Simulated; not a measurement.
## Run report: CH₅ClOSi, molecular dynamics (part 1 of 4)

CH₅ClOSi, computed with RKS PBE-D4/def2-SVP.

It belongs to a series of runs on one base structure; here: dynamics from the start.

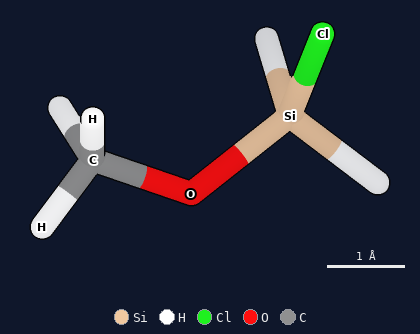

Fig. 1: The structure as given in the input (stick view, seen at a tilt).

### Input file
```yaml
crystal:
  periodic: [false, false, false]
  atoms:
    - { symbol: Si, position_ang: [-0.113991, -0.060485, 0.188337] }
    - { symbol: H, position_ang: [0.626968, 0.112007, 1.472247] }
    - { symbol: Cl, position_ang: [1.241147, -0.055567, -1.398408] }
    - { symbol: O, position_ang: [-1.149803, 1.239338, 0.078637] }
    - { symbol: C, position_ang: [-2.034717, 1.451185, -1.010651] }
    - { symbol: H, position_ang: [-2.755279, 0.608977, -1.132326] }
    - { symbol: H, position_ang: [-2.613494, 2.376914, -0.815078] }
    - { symbol: H, position_ang: [-1.48168, 1.577955, -1.968447] }
    - { symbol: H, position_ang: [-0.859051, -1.363424, 0.111989] }
basis:
  gaussian: { orbitals: def2-SVP }
hamiltonian:
  xc: pbe
  dispersion: d4
md:
  timestep: 1.0
  n_steps: 500
  ensemble: nvt_nose_hoover
  temperature: 1000.0
  initial_velocities: maxwell_boltzmann
  seed: 132964
  nose_hoover: { tau: 300.0, chain_length: 5 }
  temperature_schedule:
    - { n_steps: 125, end_temperature: 1000.0 }
    - { n_steps: 375, end_temperature: 3000.0 }
```

Machine: 2 threads of Arm Neoverse V2, 24 GiB of memory available, shared host.

Command:
```bash
dft run input.yaml --threads 2 --pin off --max-ram 3072MiB --backend cpu --events-out ev --progress --plain --runs-dir out
```

### Log
```
Engine: dft, aarch64-unknown-linux-gnu
Functional definition: PBE
  parameter kappa = 0.804
  parameter beta = 0.06672455060314922
  exchange = pbe_x(kappa = kappa, mu = beta*pi^2/3)
  correlation = pbe_c(beta = beta)
982 factors; their error is unknown
mean field evaluation 1: about -23540.3734 eV, gradient 5.1e1 eV
mean field evaluation 2: about -23514.9282 eV, gradient 1.2e2 eV
mean field evaluation 4: about -23545.8138 eV, gradient 8.3e0 eV
mean field evaluation 8: about -23545.9496 eV, gradient 3.2e-1 eV
mean field evaluation 16: about -23545.8894 eV, gradient 9.0e-5 eV
mean field -23545.88941661 eV, -865.2954760833 hartree, gradient 2.0e-5 eV, S^2 0.000000; 0 other end points of the search recorded, 0 dependent functions left out
the calculation of the forces begins
reference -23545.88944886 eV, -865.2954772686 hartree; 25, 25 occupied and 64, 64 virtual orbitals, 982 factors
md step     0: t =     0.00 fs  T =  1000.0 K (target 1000.0 K)  F+E_penalty+E_count = -23546.06977435 eV  E_kin = 0.904820 eV  conserved = -23545.16495435 eV  (26 SCF iters)
these checks for a lower state are left out or cut short: starts, cluster_reference, orbital_swaps, neighbouring_geometries, increment
982 factors; their error is unknown
mean field -23545.78869903 eV, -865.2917747806 hartree, gradient 1.6e-5 eV, S^2 0.000000; 0 other end points of the search recorded, 0 dependent functions left out
the calculation of the forces begins
reference -23545.78873133 eV, -865.2917759675 hartree; 25, 25 occupied and 64, 64 virtual orbitals, 982 factors
md step     1: t =     1.00 fs  T =   899.3 K (target 1000.0 K)  F+E_penalty+E_count = -23545.96921432 eV  E_kin = 0.813681 eV  conserved = -23545.15553320 eV  (28 SCF iters, 3 dispersion substeps)
[... from here on the SCF iterations and repeated set-up lines of each step are left out, up to the last step ...]
md step     2: t =     2.00 fs  T =   692.6 K (target 1000.0 K)  F+E_penalty+E_count = -23545.77293900 eV  E_kin = 0.626714 eV  conserved = -23545.14622762 eV  (28 SCF iters, 3 dispersion substeps)
md step     3: t =     3.00 fs  T =   529.9 K (target 1000.0 K)  F+E_penalty+E_count = -23545.62122065 eV  E_kin = 0.479448 eV  conserved = -23545.14178012 eV  (28 SCF iters, 3 dispersion substeps)
md step     4: t =     4.00 fs  T =   489.3 K (target 1000.0 K)  F+E_penalty+E_count = -23545.58507399 eV  E_kin = 0.442689 eV  conserved = -23545.14240140 eV  (29 SCF iters, 3 dispersion substeps)
md step     5: t =     5.00 fs  T =   559.8 K (target 1000.0 K)  F+E_penalty+E_count = -23545.65451800 eV  E_kin = 0.506543 eV  conserved = -23545.14800579 eV  (29 SCF iters, 3 dispersion substeps)
md step     6: t =     6.00 fs  T =   646.5 K (target 1000.0 K)  F+E_penalty+E_count = -23545.74214399 eV  E_kin = 0.584939 eV  conserved = -23545.15725779 eV  (27 SCF iters, 3 dispersion substeps)
md step     7: t =     7.00 fs  T =   614.4 K (target 1000.0 K)  F+E_penalty+E_count = -23545.71745355 eV  E_kin = 0.555963 eV  conserved = -23545.16157139 eV  (28 SCF iters, 3 dispersion substeps)
md step     8: t =     8.00 fs  T =   440.3 K (target 1000.0 K)  F+E_penalty+E_count = -23545.54657543 eV  E_kin = 0.398357 eV  conserved = -23545.14832594 eV  (27 SCF iters, 3 dispersion substeps)
md step     9: t =     9.00 fs  T =   329.2 K (target 1000.0 K)  F+E_penalty+E_count = -23545.43432807 eV  E_kin = 0.297868 eV  conserved = -23545.13659252 eV  (27 SCF iters, 3 dispersion substeps)
md step    10: t =    10.00 fs  T =   424.5 K (target 1000.0 K)  F+E_penalty+E_count = -23545.53547467 eV  E_kin = 0.384077 eV  conserved = -23545.15155864 eV  (27 SCF iters, 3 dispersion substeps)
md step    11: t =    11.00 fs  T =   544.3 K (target 1000.0 K)  F+E_penalty+E_count = -23545.65367617 eV  E_kin = 0.492477 eV  conserved = -23545.16140245 eV  (27 SCF iters, 3 dispersion substeps)
md step    12: t =    12.00 fs  T =   523.5 K (target 1000.0 K)  F+E_penalty+E_count = -23545.62833910 eV  E_kin = 0.473707 eV  conserved = -23545.15488794 eV  (27 SCF iters, 3 dispersion substeps)
md step    13: t =    13.00 fs  T =   421.5 K (target 1000.0 K)  F+E_penalty+E_count = -23545.52826063 eV  E_kin = 0.381360 eV  conserved = -23545.14720610 eV  (27 SCF iters, 3 dispersion substeps)
md step    14: t =    14.00 fs  T =   353.7 K (target 1000.0 K)  F+E_penalty+E_count = -23545.46394310 eV  E_kin = 0.320056 eV  conserved = -23545.14423844 eV  (27 SCF iters, 3 dispersion substeps)
md step    15: t =    15.00 fs  T =   375.6 K (target 1000.0 K)  F+E_penalty+E_count = -23545.48388855 eV  E_kin = 0.339832 eV  conserved = -23545.14445653 eV  (27 SCF iters, 3 dispersion substeps)
md step    16: t =    16.00 fs  T =   482.7 K (target 1000.0 K)  F+E_penalty+E_count = -23545.58380263 eV  E_kin = 0.436796 eV  conserved = -23545.14746774 eV  (27 SCF iters, 3 dispersion substeps)
md step    17: t =    17.00 fs  T =   617.8 K (target 1000.0 K)  F+E_penalty+E_count = -23545.71281281 eV  E_kin = 0.558971 eV  conserved = -23545.15438807 eV  (26 SCF iters, 3 dispersion substeps)
md step    18: t =    18.00 fs  T =   669.7 K (target 1000.0 K)  F+E_penalty+E_count = -23545.76699888 eV  E_kin = 0.605941 eV  conserved = -23545.16170880 eV  (27 SCF iters, 3 dispersion substeps)
md step    19: t =    19.00 fs  T =   557.3 K (target 1000.0 K)  F+E_penalty+E_count = -23545.65937176 eV  E_kin = 0.504239 eV  conserved = -23545.15588674 eV  (26 SCF iters, 3 dispersion substeps)
md step    20: t =    20.00 fs  T =   407.0 K (target 1000.0 K)  F+E_penalty+E_count = -23545.50457336 eV  E_kin = 0.368272 eV  conserved = -23545.13714185 eV  (27 SCF iters, 3 dispersion substeps)
md step    21: t =    21.00 fs  T =   464.1 K (target 1000.0 K)  F+E_penalty+E_count = -23545.56050463 eV  E_kin = 0.419922 eV  conserved = -23545.14150584 eV  (27 SCF iters, 3 dispersion substeps)
md step    22: t =    22.00 fs  T =   674.8 K (target 1000.0 K)  F+E_penalty+E_count = -23545.76975287 eV  E_kin = 0.610582 eV  conserved = -23545.16020738 eV  (27 SCF iters, 3 dispersion substeps)
md step    23: t =    23.00 fs  T =   777.0 K (target 1000.0 K)  F+E_penalty+E_count = -23545.86365986 eV  E_kin = 0.703079 eV  conserved = -23545.16176835 eV  (27 SCF iters, 3 dispersion substeps)
md step    24: t =    24.00 fs  T =   701.3 K (target 1000.0 K)  F+E_penalty+E_count = -23545.78683111 eV  E_kin = 0.634580 eV  conserved = -23545.15359496 eV  (27 SCF iters, 3 dispersion substeps)
md step    25: t =    25.00 fs  T =   554.6 K (target 1000.0 K)  F+E_penalty+E_count = -23545.64692707 eV  E_kin = 0.501809 eV  conserved = -23545.14659880 eV  (27 SCF iters, 3 dispersion substeps)
md step    26: t =    26.00 fs  T =   454.7 K (target 1000.0 K)  F+E_penalty+E_count = -23545.55244097 eV  E_kin = 0.411397 eV  conserved = -23545.14263906 eV  (27 SCF iters, 3 dispersion substeps)
md step    27: t =    27.00 fs  T =   468.7 K (target 1000.0 K)  F+E_penalty+E_count = -23545.56529337 eV  E_kin = 0.424108 eV  conserved = -23545.14288999 eV  (27 SCF iters, 3 dispersion substeps)
md step    28: t =    28.00 fs  T =   586.7 K (target 1000.0 K)  F+E_penalty+E_count = -23545.67839626 eV  E_kin = 0.530830 eV  conserved = -23545.14940230 eV  (27 SCF iters, 3 dispersion substeps)
md step    29: t =    29.00 fs  T =   701.1 K (target 1000.0 K)  F+E_penalty+E_count = -23545.79198429 eV  E_kin = 0.634352 eV  conserved = -23545.15963327 eV  (28 SCF iters, 3 dispersion substeps)
md step    30: t =    30.00 fs  T =   670.9 K (target 1000.0 K)  F+E_penalty+E_count = -23545.76608373 eV  E_kin = 0.607060 eV  conserved = -23545.16120539 eV  (28 SCF iters, 3 dispersion substeps)
md step    31: t =    31.00 fs  T =   508.6 K (target 1000.0 K)  F+E_penalty+E_count = -23545.60355213 eV  E_kin = 0.460231 eV  conserved = -23545.14566199 eV  (28 SCF iters, 3 dispersion substeps)
md step    32: t =    32.00 fs  T =   429.7 K (target 1000.0 K)  F+E_penalty+E_count = -23545.52620438 eV  E_kin = 0.388781 eV  conserved = -23545.13989526 eV  (28 SCF iters, 3 dispersion substeps)
md step    33: t =    33.00 fs  T =   508.9 K (target 1000.0 K)  F+E_penalty+E_count = -23545.61201811 eV  E_kin = 0.460431 eV  conserved = -23545.15419581 eV  (28 SCF iters, 3 dispersion substeps)
md step    34: t =    34.00 fs  T =   566.3 K (target 1000.0 K)  F+E_penalty+E_count = -23545.66839325 eV  E_kin = 0.512366 eV  conserved = -23545.15879751 eV  (28 SCF iters, 3 dispersion substeps)
md step    35: t =    35.00 fs  T =   503.1 K (target 1000.0 K)  F+E_penalty+E_count = -23545.60500933 eV  E_kin = 0.455191 eV  conserved = -23545.15275486 eV  (29 SCF iters, 3 dispersion substeps)
md step    36: t =    36.00 fs  T =   385.9 K (target 1000.0 K)  F+E_penalty+E_count = -23545.49293981 eV  E_kin = 0.349157 eV  conserved = -23545.14686126 eV  (29 SCF iters, 3 dispersion substeps)
md step    37: t =    37.00 fs  T =   308.8 K (target 1000.0 K)  F+E_penalty+E_count = -23545.41995039 eV  E_kin = 0.279441 eV  conserved = -23545.14370373 eV  (29 SCF iters, 3 dispersion substeps)
md step    38: t =    38.00 fs  T =   325.7 K (target 1000.0 K)  F+E_penalty+E_count = -23545.43521861 eV  E_kin = 0.294665 eV  conserved = -23545.14385758 eV  (27 SCF iters, 3 dispersion substeps)
md step    39: t =    39.00 fs  T =   431.2 K (target 1000.0 K)  F+E_penalty+E_count = -23545.53502573 eV  E_kin = 0.390131 eV  conserved = -23545.14833525 eV  (28 SCF iters, 3 dispersion substeps)
md step    40: t =    40.00 fs  T =   549.4 K (target 1000.0 K)  F+E_penalty+E_count = -23545.64985030 eV  E_kin = 0.497120 eV  conserved = -23545.15635362 eV  (28 SCF iters, 3 dispersion substeps)
md step    41: t =    41.00 fs  T =   563.1 K (target 1000.0 K)  F+E_penalty+E_count = -23545.66629711 eV  E_kin = 0.509488 eV  conserved = -23545.16064395 eV  (28 SCF iters, 3 dispersion substeps)
md step    42: t =    42.00 fs  T =   441.8 K (target 1000.0 K)  F+E_penalty+E_count = -23545.54554187 eV  E_kin = 0.399734 eV  conserved = -23545.14983857 eV  (28 SCF iters, 3 dispersion substeps)
md step    43: t =    43.00 fs  T =   358.3 K (target 1000.0 K)  F+E_penalty+E_count = -23545.45777435 eV  E_kin = 0.324176 eV  conserved = -23545.13779034 eV  (28 SCF iters, 3 dispersion substeps)
md step    44: t =    44.00 fs  T =   463.8 K (target 1000.0 K)  F+E_penalty+E_count = -23545.56432934 eV  E_kin = 0.419663 eV  conserved = -23545.14902868 eV  (27 SCF iters, 3 dispersion substeps)
md step    45: t =    45.00 fs  T =   619.1 K (target 1000.0 K)  F+E_penalty+E_count = -23545.71644510 eV  E_kin = 0.560196 eV  conserved = -23545.16084121 eV  (28 SCF iters, 3 dispersion substeps)
md step    46: t =    46.00 fs  T =   636.5 K (target 1000.0 K)  F+E_penalty+E_count = -23545.72983144 eV  E_kin = 0.575935 eV  conserved = -23545.15876079 eV  (28 SCF iters, 3 dispersion substeps)
md step    47: t =    47.00 fs  T =   513.3 K (target 1000.0 K)  F+E_penalty+E_count = -23545.61095159 eV  E_kin = 0.464462 eV  conserved = -23545.15160750 eV  (28 SCF iters, 3 dispersion substeps)
md step    48: t =    48.00 fs  T =   354.5 K (target 1000.0 K)  F+E_penalty+E_count = -23545.46055243 eV  E_kin = 0.320780 eV  conserved = -23545.14508669 eV  (28 SCF iters, 3 dispersion substeps)
md step    49: t =    49.00 fs  T =   267.0 K (target 1000.0 K)  F+E_penalty+E_count = -23545.37789487 eV  E_kin = 0.241618 eV  conserved = -23545.14173543 eV  (28 SCF iters, 3 dispersion substeps)
md step    50: t =    50.00 fs  T =   304.5 K (target 1000.0 K)  F+E_penalty+E_count = -23545.41356508 eV  E_kin = 0.275542 eV  conserved = -23545.14361793 eV  (28 SCF iters, 3 dispersion substeps)
md step    51: t =    51.00 fs  T =   432.2 K (target 1000.0 K)  F+E_penalty+E_count = -23545.53667513 eV  E_kin = 0.391051 eV  conserved = -23545.15140083 eV  (27 SCF iters, 3 dispersion substeps)
md step    52: t =    52.00 fs  T =   527.8 K (target 1000.0 K)  F+E_penalty+E_count = -23545.63173691 eV  E_kin = 0.477521 eV  conserved = -23545.16023511 eV  (27 SCF iters, 3 dispersion substeps)
md step    53: t =    53.00 fs  T =   481.3 K (target 1000.0 K)  F+E_penalty+E_count = -23545.58617789 eV  E_kin = 0.435493 eV  conserved = -23545.15696415 eV  (28 SCF iters, 3 dispersion substeps)
md step    54: t =    54.00 fs  T =   368.2 K (target 1000.0 K)  F+E_penalty+E_count = -23545.46951951 eV  E_kin = 0.333123 eV  conserved = -23545.14289968 eV  (28 SCF iters, 3 dispersion substeps)
md step    55: t =    55.00 fs  T =   374.9 K (target 1000.0 K)  F+E_penalty+E_count = -23545.47769145 eV  E_kin = 0.339219 eV  conserved = -23545.14517533 eV  (27 SCF iters, 3 dispersion substeps)
md step    56: t =    56.00 fs  T =   486.4 K (target 1000.0 K)  F+E_penalty+E_count = -23545.58900228 eV  E_kin = 0.440124 eV  conserved = -23545.15581866 eV  (27 SCF iters, 3 dispersion substeps)
md step    57: t =    57.00 fs  T =   549.8 K (target 1000.0 K)  F+E_penalty+E_count = -23545.64741442 eV  E_kin = 0.497468 eV  conserved = -23545.15717786 eV  (28 SCF iters, 3 dispersion substeps)
md step    58: t =    58.00 fs  T =   513.6 K (target 1000.0 K)  F+E_penalty+E_count = -23545.61029447 eV  E_kin = 0.464725 eV  conserved = -23545.15310485 eV  (25 SCF iters, 3 dispersion substeps)
md step    59: t =    59.00 fs  T =   428.5 K (target 1000.0 K)  F+E_penalty+E_count = -23545.52794862 eV  E_kin = 0.387695 eV  conserved = -23545.14806383 eV  (28 SCF iters, 3 dispersion substeps)
md step    60: t =    60.00 fs  T =   372.1 K (target 1000.0 K)  F+E_penalty+E_count = -23545.47335962 eV  E_kin = 0.336706 eV  conserved = -23545.14470127 eV  (28 SCF iters, 3 dispersion substeps)
md step    61: t =    61.00 fs  T =   397.4 K (target 1000.0 K)  F+E_penalty+E_count = -23545.49613754 eV  E_kin = 0.359597 eV  conserved = -23545.14482140 eV  (28 SCF iters, 3 dispersion substeps)
md step    62: t =    62.00 fs  T =   497.6 K (target 1000.0 K)  F+E_penalty+E_count = -23545.59133294 eV  E_kin = 0.450241 eV  conserved = -23545.14964981 eV  (28 SCF iters, 3 dispersion substeps)
md step    63: t =    63.00 fs  T =   591.1 K (target 1000.0 K)  F+E_penalty+E_count = -23545.68353350 eV  E_kin = 0.534859 eV  conserved = -23545.15757492 eV  (27 SCF iters, 3 dispersion substeps)
md step    64: t =    64.00 fs  T =   567.4 K (target 1000.0 K)  F+E_penalty+E_count = -23545.66345943 eV  E_kin = 0.513394 eV  conserved = -23545.15933537 eV  (27 SCF iters, 3 dispersion substeps)
md step    65: t =    65.00 fs  T =   431.3 K (target 1000.0 K)  F+E_penalty+E_count = -23545.52786629 eV  E_kin = 0.390239 eV  conserved = -23545.14722051 eV  (27 SCF iters, 3 dispersion substeps)
md step    66: t =    66.00 fs  T =   362.6 K (target 1000.0 K)  F+E_penalty+E_count = -23545.45790461 eV  E_kin = 0.328078 eV  conserved = -23545.13968168 eV  (27 SCF iters, 3 dispersion substeps)
md step    67: t =    67.00 fs  T =   469.9 K (target 1000.0 K)  F+E_penalty+E_count = -23545.56342684 eV  E_kin = 0.425146 eV  conserved = -23545.14841664 eV  (27 SCF iters, 3 dispersion substeps)
md step    68: t =    68.00 fs  T =   637.4 K (target 1000.0 K)  F+E_penalty+E_count = -23545.72366891 eV  E_kin = 0.576690 eV  conserved = -23545.15749287 eV  (27 SCF iters, 3 dispersion substeps)
md step    69: t =    69.00 fs  T =   708.9 K (target 1000.0 K)  F+E_penalty+E_count = -23545.78940914 eV  E_kin = 0.641457 eV  conserved = -23545.15893105 eV  (27 SCF iters, 3 dispersion substeps)
md step    70: t =    70.00 fs  T =   644.0 K (target 1000.0 K)  F+E_penalty+E_count = -23545.72445888 eV  E_kin = 0.582747 eV  conserved = -23545.15316368 eV  (28 SCF iters, 3 dispersion substeps)
md step    71: t =    71.00 fs  T =   522.4 K (target 1000.0 K)  F+E_penalty+E_count = -23545.60650823 eV  E_kin = 0.472677 eV  conserved = -23545.14569411 eV  (28 SCF iters, 3 dispersion substeps)
md step    72: t =    72.00 fs  T =   459.9 K (target 1000.0 K)  F+E_penalty+E_count = -23545.54582349 eV  E_kin = 0.416125 eV  conserved = -23545.14191318 eV  (29 SCF iters, 3 dispersion substeps)
md step    73: t =    73.00 fs  T =   515.5 K (target 1000.0 K)  F+E_penalty+E_count = -23545.59867552 eV  E_kin = 0.466439 eV  conserved = -23545.14480511 eV  (28 SCF iters, 3 dispersion substeps)
md step    74: t =    74.00 fs  T =   639.8 K (target 1000.0 K)  F+E_penalty+E_count = -23545.71972995 eV  E_kin = 0.578908 eV  conserved = -23545.15381692 eV  (28 SCF iters, 3 dispersion substeps)
md step    75: t =    75.00 fs  T =   695.8 K (target 1000.0 K)  F+E_penalty+E_count = -23545.77763278 eV  E_kin = 0.629606 eV  conserved = -23545.16151910 eV  (27 SCF iters, 3 dispersion substeps)
md step    76: t =    76.00 fs  T =   588.1 K (target 1000.0 K)  F+E_penalty+E_count = -23545.67461879 eV  E_kin = 0.532111 eV  conserved = -23545.15648256 eV  (27 SCF iters, 3 dispersion substeps)
md step    77: t =    77.00 fs  T =   406.5 K (target 1000.0 K)  F+E_penalty+E_count = -23545.49765668 eV  E_kin = 0.367804 eV  conserved = -23545.14420640 eV  (26 SCF iters, 3 dispersion substeps)
md step    78: t =    78.00 fs  T =   328.9 K (target 1000.0 K)  F+E_penalty+E_count = -23545.42610859 eV  E_kin = 0.297620 eV  conserved = -23545.14312604 eV  (27 SCF iters, 3 dispersion substeps)
md step    79: t =    79.00 fs  T =   382.7 K (target 1000.0 K)  F+E_penalty+E_count = -23545.48263555 eV  E_kin = 0.346265 eV  conserved = -23545.15128886 eV  (27 SCF iters, 3 dispersion substeps)
md step    80: t =    80.00 fs  T =   442.0 K (target 1000.0 K)  F+E_penalty+E_count = -23545.54199049 eV  E_kin = 0.399920 eV  conserved = -23545.15731857 eV  (28 SCF iters, 3 dispersion substeps)
md step    81: t =    81.00 fs  T =   404.5 K (target 1000.0 K)  F+E_penalty+E_count = -23545.50427547 eV  E_kin = 0.366036 eV  conserved = -23545.15383069 eV  (28 SCF iters, 3 dispersion substeps)
md step    82: t =    82.00 fs  T =   305.3 K (target 1000.0 K)  F+E_penalty+E_count = -23545.40653999 eV  E_kin = 0.276241 eV  conserved = -23545.14618323 eV  (28 SCF iters, 3 dispersion substeps)
md step    83: t =    83.00 fs  T =   255.0 K (target 1000.0 K)  F+E_penalty+E_count = -23545.35654779 eV  E_kin = 0.230753 eV  conserved = -23545.14191381 eV  (28 SCF iters, 3 dispersion substeps)
md step    84: t =    84.00 fs  T =   322.5 K (target 1000.0 K)  F+E_penalty+E_count = -23545.41896251 eV  E_kin = 0.291785 eV  conserved = -23545.14354386 eV  (28 SCF iters, 3 dispersion substeps)
md step    85: t =    85.00 fs  T =   481.3 K (target 1000.0 K)  F+E_penalty+E_count = -23545.56908031 eV  E_kin = 0.435487 eV  conserved = -23545.15030978 eV  (28 SCF iters, 3 dispersion substeps)
md step    86: t =    86.00 fs  T =   624.7 K (target 1000.0 K)  F+E_penalty+E_count = -23545.70580387 eV  E_kin = 0.565196 eV  conserved = -23545.15781047 eV  (27 SCF iters, 3 dispersion substeps)
md step    87: t =    87.00 fs  T =   648.9 K (target 1000.0 K)  F+E_penalty+E_count = -23545.72669741 eV  E_kin = 0.587143 eV  conserved = -23545.15732344 eV  (27 SCF iters, 3 dispersion substeps)
md step    88: t =    88.00 fs  T =   579.1 K (target 1000.0 K)  F+E_penalty+E_count = -23545.65296530 eV  E_kin = 0.523977 eV  conserved = -23545.14730793 eV  (27 SCF iters, 3 dispersion substeps)
md step    89: t =    89.00 fs  T =   565.8 K (target 1000.0 K)  F+E_penalty+E_count = -23545.63521968 eV  E_kin = 0.511992 eV  conserved = -23545.14206600 eV  (27 SCF iters, 3 dispersion substeps)
md step    90: t =    90.00 fs  T =   686.8 K (target 1000.0 K)  F+E_penalty+E_count = -23545.75178917 eV  E_kin = 0.621471 eV  conserved = -23545.14973023 eV  (27 SCF iters, 3 dispersion substeps)
md step    91: t =    91.00 fs  T =   827.7 K (target 1000.0 K)  F+E_penalty+E_count = -23545.88921230 eV  E_kin = 0.748883 eV  conserved = -23545.16043959 eV  (27 SCF iters, 3 dispersion substeps)
md step    92: t =    92.00 fs  T =   825.5 K (target 1000.0 K)  F+E_penalty+E_count = -23545.88563864 eV  E_kin = 0.746944 eV  conserved = -23545.15957115 eV  (27 SCF iters, 3 dispersion substeps)
md step    93: t =    93.00 fs  T =   672.7 K (target 1000.0 K)  F+E_penalty+E_count = -23545.73742715 eV  E_kin = 0.608629 eV  conserved = -23545.15037232 eV  (29 SCF iters, 3 dispersion substeps)
md step    94: t =    94.00 fs  T =   498.2 K (target 1000.0 K)  F+E_penalty+E_count = -23545.57152738 eV  E_kin = 0.450779 eV  conserved = -23545.14287248 eV  (29 SCF iters, 3 dispersion substeps)
md step    95: t =    95.00 fs  T =   422.7 K (target 1000.0 K)  F+E_penalty+E_count = -23545.50121549 eV  E_kin = 0.382497 eV  conserved = -23545.14127930 eV  (28 SCF iters, 3 dispersion substeps)
md step    96: t =    96.00 fs  T =   474.0 K (target 1000.0 K)  F+E_penalty+E_count = -23545.55173374 eV  E_kin = 0.428900 eV  conserved = -23545.14582639 eV  (26 SCF iters, 3 dispersion substeps)
```

Run time: the PBE-D4/def2-SVP dynamics run behind this (9 atoms in its input) took 9.7 min of wall time on 2 threads of Arm Neoverse V2. The machine was shared with other jobs. The program was a development build.
